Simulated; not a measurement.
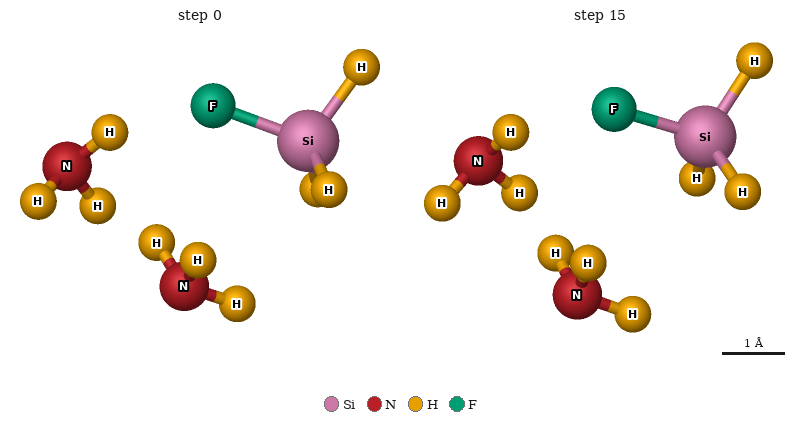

The structure of SiN2H9F before (left) and after (right) a relaxation, at one scale.

The picture is a ball-and-stick view, seen at a tilt.

The run was meant to prepare an end point of a later path (reaction) calculation, from a guessed geometry; whether the relaxed structure still is that end point isn't judged here.

Level of theory: UKS r2SCAN/def2-SVP. Set-up: collinear spin; force threshold 0.03 eV/Å; at most 50 steps.

> Describe what moved and what it gained.

Over 14 accepted moves (15 points after the start) the energy falls by 1.07 kcal/mol. The largest force component goes from 0.65 to 0.0045 eV/Å. The line search rejected the trial step at point 2 of the run, counted from 0. The largest moves after the best rigid fit, 0.42 Å, are those of H atoms. Largest moves by element: H 0.42 Å, F 0.31 Å, N 0.25 Å, Si 0.13 Å. Among the contacts that change: F–Si 1.659 → 1.636 Å. Cost: 79 s on 4 threads of Arm Neoverse N1, on a shared host, peak memory 0.23 GiB.
